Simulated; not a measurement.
# Run report: B3O2, single-point calculation

B3O2 (5 atoms in the cell), computed with DFT PBE, scalar-relativistic, plane waves, PAW, spin-polarised.

The structure was made by swapping elements on the sites of another compound; it need not be a known phase. It belongs to a series of runs on one base structure; here: anti-tetradymite type (R-3m, No. 166). Figures and captions count atoms from 1; the log counts them from 0 in places.

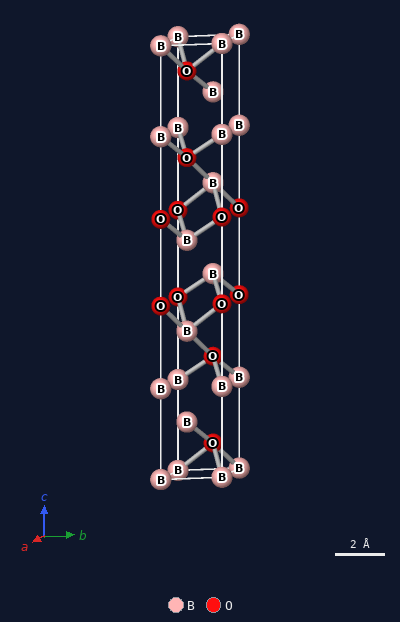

The structure (ball-and-stick view of the cell 3 times as large as that of the calculation, set on its symmetry axes, seen slightly off an axis). Near neighbours in the crystal (not all of them lie inside the picture): B has 6 O at 1.92 Å; B has 3 O at 1.82 Å; O has 6 B at 1.82 to 1.92 Å.

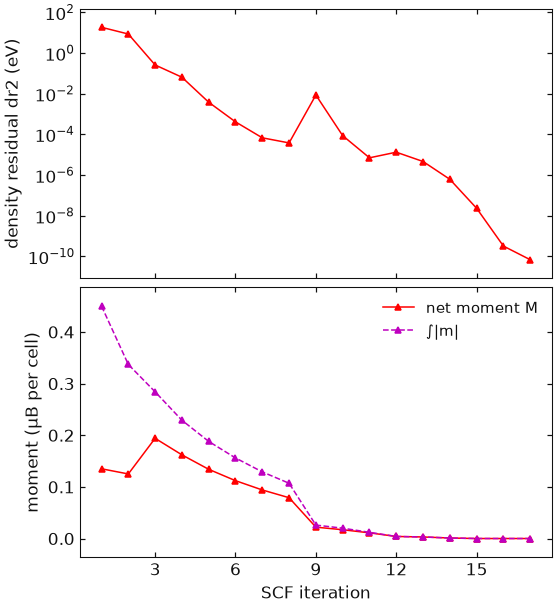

Convergence of the self-consistent field: density residual dr2 and magnetic moment against the SCF iteration. The residual comes down, with one marked jump up, by a factor of about 250, at step 9. The net moment goes from 0.1 to 0.0 μB per cell, and ∫|m| falls to zero.

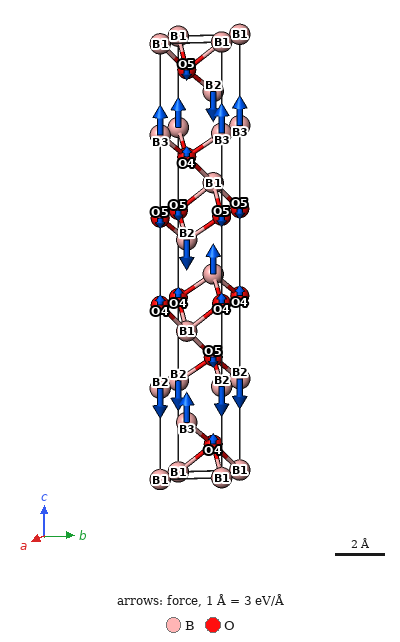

Forces on the atoms as blue arrows (ball-and-stick view of the cell 3 times as large as that of the calculation, set on its symmetry axes, seen slightly off an axis; atoms are numbered from 1 in the order of the input). The largest act on B2, B3 (3.84 eV/Å); O4, O5 (1.38 eV/Å). The geometry is not a stationary point of this energy.

The input that produced these results follows, with the program's output.

## Input file
```yaml
crystal:
  lattice:
    - [1.2966576248, 0.7486256287, 6.010665828]
    - [-1.2966576248, 0.7486256287, 6.010665828]
    - [0.0, -1.4972512575, 6.010665828]
  atoms:
    - { symbol: B, position: [0.0, 0.0, 0.0] }
    - { symbol: B, position: [0.2095, 0.2095, 0.2095] }
    - { symbol: B, position: [0.7905, 0.7905, 0.7905] }
    - { symbol: O, position: [0.4, 0.4, 0.4], spin: 1.0 }
    - { symbol: O, position: [0.6, 0.6, 0.6], spin: 1.0 }
basis:
  ecutwfc: 420
kpoints:
  mp_grid: { grid: [12, 12, 12] }
hamiltonian:
  xc: pbe
scf:
  occupations: { method: gaussian, width: 0.1 }
  lower_state_search: "off"
output:
  forces: true
  stress: true
  eigenvalues: true
  populations: true
magnetization:
  spin_polarized: true
```

Run as:
```bash
dft run input.yaml --threads 1 --pin off --max-ram 2560MiB --backend cpu --events-out ev --progress --plain --runs-dir out
```

## Output
```
basis.fft_grid_basis auto: the FFT boxes are laid along the combinations [[1, 0, -1], [0, 1, -1], [0, 0, 1]] of the cell's own vectors, 2.593, 2.593 and 6.194 Å long. The dense box has 18×18×45 points. Along the cell's own vectors, as sized, it would have 45×45×45, 6.25 times as many. Of the 12 symmetry operations that the crystal satisfies within crystal.symmetry.tolerance (time reversal apart; of a slab, those that keep its plane) the dense box along the cell's own vectors carries 12, and the one as laid loses 8 of those. basis.fft_grid_basis: typed keeps the cell's own vectors: state it where this run's energies or levels are differenced outside the engine with another run's, or held beside a run that keeps those vectors.
Engine: dft, x86_64-unknown-linux-gnu
Pseudopotentials: kind: paw
Pseudopotential: B, paw, valence charge 3, recommended cutoff 420 eV (normal), B.paw
Pseudopotential: O, paw, valence charge 6, recommended cutoff 420 eV (normal), O.paw
Functional definition: PBE
  parameter kappa = 0.804
  parameter beta = 0.06672455060314922
  exchange = pbe_x(kappa = kappa, mu = beta*pi^2/3)
  correlation = pbe_c(beta = beta)
Crystal: 5 atoms, lattice volume = 35.008 Å³
Basis set: ecut = 420 eV, 705 PW (Γ), FFT grids on a1−a3, a2−a3, a3, exchange–correlation on 36×36×90 points (8 copies of the dense FFT grid, shifted against one another)
Bands: 17, of which v1, the nominal top of the filled ones, is band 11 counted from 1 (10 counted from 0)
Symmetry: 12 space group operations
Space group: R-3m (ITA 166), of the structure as read, at distance tolerance 3.3e-5 Å
Magnetic group: BNS 166.97 (UNI 1327), of the structure as read, at distance tolerance 3.3e-5 Å
k-points: 189 of 1728
Non-local potential: B, projectors of the file, l = 0: 2, l = 1: 2, l = 2: 1
Non-local potential: O, projectors of the file, l = 0: 2, l = 1: 2, l = 2: 1
PAW form: soft (Blöchl's): semilocal exchange-correlation on the pseudo side does not see the compensation charge
PAW one-centre angular grid: B, 110 points (default); XC on 64 Gauss nodes
PAW one-centre angular grid: O, 110 points (default); XC on 64 Gauss nodes
Initial density: superposition of atomic densities (chi_scale 0.1, normalization cell, long waves kept (reshape's long-wave potential 0.82 eV rms))
Starting moments: Σ|m| = 2 μB on 2 of 5 sites
Initial wavefunctions: pseudopotential atomic-orbital guess
Functional: x = pbe(κ = 0.804, μ = 0.2195149727645171), c = pbe(β = 0.06672455060314922)
SCF iter   1: F=—  HF=-1595.297433 eV  |F-HF|=—  |Δ(HF+E_count)|=         —  Δρ=9.27e-2 (↑9.27e-2 ↓6.18e-2)  dr2=1.82e1  dr2_m=1.17e0  M=0.135 μB ∫|m|=0.450 μB  β_m=0.30  ethr=3.10e-3  ⟨swp⟩=5.0  Hψ=30611  notcnv=0
preconditioner: auto → none  [metal: Δε(μ)=0.015 eV  Ē_g=14.028 eV  σ=0.100 eV  W_gap=0.09  n_scr=4 (ndim 8)  ℏωp=28.8 eV  f_vac=0.000  D(μ)=0.75/eV (n_scr^D=2)  sad-step TF]
SCF iter   2: F=—  HF=-1594.130997 eV  |F-HF|=—  |Δ(HF+E_count)|=    1.17e0  Δρ=6.09e-2 (↑6.09e-2 ↓5.09e-2)  dr2=8.49e0  dr2_m=6.62e-1  M=0.125 μB ∫|m|=0.337 μB  β_m=0.30  ethr=3.10e-3  ⟨swp⟩=2.0  Hψ=11230  notcnv=0  defer=692
SCF iter   3: F=—  HF=-1593.019125 eV  |F-HF|=—  |Δ(HF+E_count)|=    1.11e0  Δρ=3.79e-2 (↑3.21e-2 ↓3.79e-2)  dr2=2.56e-1  dr2_m=3.39e-1  M=0.194 μB ∫|m|=0.284 μB  β_m=0.30  ethr=3.10e-3  ⟨swp⟩=2.9  Hψ=14765  notcnv=0  defer=655
SCF iter   4: F=—  HF=-1593.036339 eV  |F-HF|=—  |Δ(HF+E_count)|=   1.72e-2  Δρ=2.66e-2 (↑2.49e-2 ↓2.66e-2)  dr2=6.40e-2  dr2_m=2.04e-1  M=0.162 μB ∫|m|=0.229 μB  β_m=0.30  ethr=1.22e-3  ⟨swp⟩=2.1  Hψ=10662  notcnv=0  defer=657
SCF iter   5: F=—  HF=-1593.066837 eV  |F-HF|=—  |Δ(HF+E_count)|=   3.05e-2  Δρ=1.97e-2 (↑1.97e-2 ↓1.97e-2)  dr2=3.77e-3  dr2_m=1.23e-1  M=0.134 μB ∫|m|=0.188 μB  β_m=0.30  ethr=3.05e-4  ⟨swp⟩=2.9  Hψ=10965  notcnv=0  defer=657
SCF iter   6: F=—  HF=-1593.091089 eV  |F-HF|=—  |Δ(HF+E_count)|=   2.43e-2  Δρ=1.53e-2 (↑1.51e-2 ↓1.53e-2)  dr2=4.09e-4  dr2_m=7.40e-2  M=0.112 μB ∫|m|=0.156 μB  β_m=0.30  ethr=1.80e-5  ⟨swp⟩=2.1  Hψ=9615  notcnv=0  defer=654
SCF iter   7: F=—  HF=-1593.105064 eV  |F-HF|=—  |Δ(HF+E_count)|=   1.40e-2  Δρ=1.19e-2 (↑1.19e-2 ↓1.18e-2)  dr2=6.72e-5  dr2_m=4.51e-2  M=0.094 μB ∫|m|=0.129 μB  β_m=0.30  ethr=1.95e-6  ⟨swp⟩=2.0  Hψ=9650  notcnv=0  defer=653
Mixer restart at iter 7: flushing history
spin-set hold released at iteration 7 (site moments contracting): the magnetisation degrees of freedom join the quasi-Newton model from the next iteration; the mixer history was flushed
SCF iter   8: F=—  HF=-1593.113406 eV  |F-HF|=—  |Δ(HF+E_count)|=   8.34e-3  Δρ=9.29e-3 (↑9.29e-3 ↓9.29e-3)  dr2=3.77e-5  dr2_m=2.77e-2  M=0.079 μB ∫|m|=0.107 μB  β_m=0.60  ethr=3.20e-7  ⟨swp⟩=2.0  Hψ=10386  notcnv=0  defer=652
SCF iter   9: F=—  HF=-1593.127504 eV  |F-HF|=—  |Δ(HF+E_count)|=   1.41e-2  Δρ=2.05e-3 (↑2.05e-3 ↓9.57e-4)  dr2=8.52e-3  dr2_m=4.38e-4  M=0.022 μB ∫|m|=0.026 μB  β_m=0.43  ethr=1.80e-7  ⟨swp⟩=3.0  Hψ=13438  notcnv=0  defer=653
SCF iter  10: F=—  HF=-1593.126462 eV  |F-HF|=—  |Δ(HF+E_count)|=   1.04e-3  Δρ=8.24e-4 (↑6.84e-4 ↓8.24e-4)  dr2=8.58e-5  dr2_m=1.78e-4  M=0.017 μB ∫|m|=0.020 μB  β_m=0.71  ethr=1.80e-7  ⟨swp⟩=2.6  Hψ=12523  notcnv=0  defer=641
SCF iter  11: F=—  HF=-1593.126666 eV  |F-HF|=—  |Δ(HF+E_count)|=   2.03e-4  Δρ=3.98e-4 (↑3.38e-4 ↓3.98e-4)  dr2=6.98e-6  dr2_m=4.29e-5  M=0.011 μB ∫|m|=0.012 μB  β_m=0.86  ethr=1.80e-7  ⟨swp⟩=2.0  Hψ=9982  notcnv=0  defer=641
SCF iter  12: F=—  HF=-1593.126743 eV  |F-HF|=—  |Δ(HF+E_count)|=   7.73e-5  Δρ=1.46e-4 (↑1.37e-4 ↓1.46e-4)  dr2=1.32e-5  dr2_m=2.77e-6  M=0.004 μB ∫|m|=0.004 μB  β_m=0.79  ethr=3.32e-8  ⟨swp⟩=2.0  Hψ=9814  notcnv=0  defer=641
SCF iter  13: F=—  HF=-1593.126744 eV  |F-HF|=—  |Δ(HF+E_count)|=   1.37e-6  Δρ=1.01e-4 (↑1.01e-4 ↓7.97e-5)  dr2=4.60e-6  dr2_m=1.43e-6  M=0.003 μB ∫|m|=0.003 μB  β_m=0.77  ethr=3.32e-8  ⟨swp⟩=2.0  Hψ=9614  notcnv=0  defer=641
SCF iter  14: F=—  HF=-1593.126746 eV  |F-HF|=—  |Δ(HF+E_count)|=   2.12e-6  Δρ=4.15e-5 (↑4.15e-5 ↓3.59e-5)  dr2=6.13e-7  dr2_m=3.08e-7  M=0.001 μB ∫|m|=0.001 μB  β_m=0.75  ethr=2.19e-8  ⟨swp⟩=2.2  Hψ=9305  notcnv=0  defer=641
iter 15 did not close the SCF: its close was put off for a magnetic moment that had not settled (scf_convergence_deferred on its scf_iter line)
SCF iter  15: F=-1593.126747 eV  HF=-1593.126747 eV  |F-HF|=5.83e-9  |Δ(HF+E_count)|=   6.30e-7  Δρ=9.63e-6 (↑9.63e-6 ↓7.76e-6)  dr2=2.30e-8  dr2_m=1.87e-8  M=0.000 μB ∫|m|=0.000 μB  β_m=0.88  ethr=4.76e-10  ⟨swp⟩=7.1  Hψ=30579  notcnv=0
iter 16 did not close the SCF: its close was put off for a magnetic moment that had not settled (scf_convergence_deferred on its scf_iter line)
SCF iter  16: F=-1593.126747 eV  HF=-1593.126747 eV  |F-HF|=3.77e-10  |Δ(HF+E_count)|=   4.56e-8  Δρ=1.35e-6 (↑1.35e-6 ↓1.21e-6)  dr2=3.20e-10  dr2_m=4.20e-10  M=0.000 μB ∫|m|=0.000 μB  β_m=0.94  ethr=1.10e-10  ⟨swp⟩=1.6  Hψ=18482  notcnv=0
SCF iter  17: F=-1593.126747 eV  HF=-1593.126747 eV  |F-HF|=4.12e-11  |Δ(HF+E_count)|=   1.01e-9  Δρ=2.88e-7 (↑1.67e-7 ↓2.88e-7)  dr2=6.83e-11  dr2_m=8.58e-12  M=0.000 μB ∫|m|=0.000 μB  ethr=1.53e-12  ⟨swp⟩=1.0  Hψ=17705  notcnv=0
WARN: the starting moments were not kept: the SCF closed with an absolute magnetisation of 3.3e-6 μB, where they sum to 2 μB in size (2 sites). That is at most 0.1 of that sum. Measured as dr2_m measures the in/out step, that magnetisation stands 2.1e-12 eV from none, at or under the dr2_threshold of 1.0e-7 eV: it is no larger than a step whose dr2_m would equal this threshold. The system may hold no moment; this SCF shows only that its start led to no more than that. To try another start: raise the starting moments (crystal.atoms[].spin, magnetization.per_species, magnetization.initial_magnetization, or on a non-collinear deck that types none of these the spinor_matrix: blocks that start its atoms; where the total moment is fixed, keep their sum and leave initial_magnetization as it is; typed ones take the place of any that the run laid by itself, positive ones on a crystal's lanthanoids without a Hubbard term where scf.initial_density.shell_occupations: [] is typed) or, if the notice of its spin-set hold's release reads "site moments contracting" or "site moments show no strong build", lengthen the hold (scf.mixing.spin_hold: { on: { confirm: 4 } }). Each may lead to a state that holds a moment. A second SCF, from the converged charge density, with the starting moments and any scf.initial_density.shell_occupations laid on it anew, would have followed, and was not run: the deck does not ask for one (magnetization.retry_lost_moments is false, the default). To let it run, set magnetization.retry_lost_moments: true and run the deck again, where that key's refused combinations let it; where memory then withholds it, that run's warning says so.
SCF 1 converged in 17 iterations: F = -1593.126747 eV  dr2 = 6.83e-11
  greatest PAW one-centre occupation: 0.880 electrons in one spin orbital (limit 2), on the O atom at site 4 (counted from 0), in its partial waves of l = 0
SCF converged after 17 iterations
Magnetization: 0.0000 μB (10.5000 up, 10.5000 down)
Absolute magnetization: 0.0000 μB (∫|ρ↑−ρ↓|, with the PAW one-centre terms)
Spin contamination: 0.0000 ħ² per cell (⟨S²⟩ above its minimum at these occupations)
Per-site moments (μB) at R_I (Å): [(-1.8921542870785406e-7, 0.792052149003429), (6.727990273450601e-7, 0.7498394712447526), (6.72799027347622e-7, 0.7498394712447528), (-2.988837629374407e-7, 0.7498394712447528), (-2.988837629471163e-7, 0.7498394712447526)]
Free energy (F): -1593.126747 eV
Harris-Foulkes:  -1593.126747 eV  (|F-HF|=4.12e-11)
Internal energy: -1593.118534 eV  (E = F + TS)
E sigma→0 (E₀):  -1593.122640 eV
Entropy (-TS):   -0.008213 eV (-1.643 meV/atom)
Fermi energy:    12.189237 eV
--- Per-component energies (eV) ---
  E_band       = 33.468710
  E_kinetic    = 476.022633
  E_local      = -673.160306  (includes V_loc(G=0)·N_el)
  E_nonlocal   = 135.635779
  E_hartree    = 234.509966
  E_xc         = -239.593741
  E_vxc        = -297.468408  (∫ρ·V_xc dr)
  E_paw        = -549.116172  (= ΣΔE_a)
  E_vpaw       = -76.585592  (= ΣTr[D̂ρ^β])
  E_aug_tail   = 0.004664  (compensation charges beyond the density's cutoff)
  E_ewald      = -977.421356
  E_smearing   = -0.008213  (= −TS)
  E_closure    = -0.000000  (closes the sum)
  Σ components = -1593.126747   (vs F -1593.126747, Δ=0.00e0)
--- Forces (eV/Å), atoms counted from 1 ---
  atom   1  B     -0.00000000     0.00000000     0.00000000
  atom   2  B      0.00000000     0.00000000    -3.84152593
  atom   3  B      0.00000000    -0.00000000     3.84152593
  atom   4  O      0.00000000    -0.00000000     1.37963257
  atom   5  O      0.00000000     0.00000000    -1.37963257
  max |Σ_I F_I| component: 7.60e-32 eV/Å
--- Stress (GPa, compression-positive) ---
        2.859591      -0.000000      -0.000000
       -0.000000       2.859591      -0.000000
       -0.000000      -0.000000       4.348041
  P = ⅓ Tr σ = 3.3557 GPa (33.557 kbar)
--- Band table (eV; the first three rows and the last of 378) ---
  k-point 0 ↑: bands = ["-12.8039", "-11.8207", "-2.2198", "3.0259", "3.6443", "6.4497", "6.4497", "6.4861", "6.4861", "12.0046", "12.4084", "16.4802", "16.4802", "16.8145", "16.8145", "17.2380", "17.6039"]
  k-point 1 ↑: bands = ["-12.6854", "-11.7158", "-2.0647", "3.0054", "3.7210", "5.7799", "6.0593", "6.2120", "6.4722", "12.3082", "12.9132", "15.5802", "16.0751", "16.4280", "17.3306", "17.5468", "17.7471"]
  k-point 2 ↑: bands = ["-12.3412", "-11.4149", "-1.6069", "2.8092", "3.6307", "4.4675", "5.4188", "5.7872", "6.2429", "12.4885", "13.6650", "14.6544", "15.6792", "15.6853", "16.9362", "17.7953", "18.2341"]
  k-point 188 ↓: bands = ["-12.7027", "-11.9665", "-0.6065", "-0.5029", "6.4589", "6.4589", "6.4773", "6.4773", "6.5454", "10.1280", "13.2639", "15.8589", "15.8589", "16.5936", "18.3362", "18.3362", "18.9386"]
--- Löwdin populations: 5 sites ---
  site symbol       q [e]    m [muB]
     0      B      2.7351    -0.0000
     1      B      2.8149     0.0000
     2      B      2.8149     0.0000
     3      O      6.2794    -0.0000
     4      O      6.2794    -0.0000
  spilling = 0.003629 (of n_electrons = 21.000000)
```

## File populations.tsv
```
# site	symbol	l	j	q_up	q_dn
# orbitals = lowdin
# n_electrons = 21.000000
# spilling = 0.003629
0	B	0_2S	-	0.662297	0.662298
0	B	1_2P	-	0.705255	0.705255
1	B	0_2S	-	0.443064	0.443064
1	B	1_2P	-	0.964392	0.964391
2	B	0_2S	-	0.443064	0.443064
2	B	1_2P	-	0.964392	0.964391
3	O	0_2S	-	0.860047	0.860047
3	O	1_2P	-	2.279667	2.279668
4	O	0_2S	-	0.860047	0.860047
4	O	1_2P	-	2.279667	2.279668
```

## Key numbers

| quantity | value |
| --- | --- |
| outcome | converged |
| space group (tolerance 0.01 Å) | R-3m (166) |
| electrons treated | 21 |
| free energy | −1593.1267 eV |
| Fermi energy | 12.189 eV |
| gap on the k-point mesh | none (metallic) |
| net moment of the cell | 0.00 μB |
| integrated absolute moment | 0.00 μB |
| pressure | 3.36 GPa |
| largest force (length of the vector) | 3.842 eV/Å |
| hardware | 1 thread of Intel Xeon (Granite Rapids), 192 GiB of memory available, shared host |
| wall time | 13 s |
| peak memory | 0.47 GiB |

## Notes

The program warns: some starting moments were not kept.
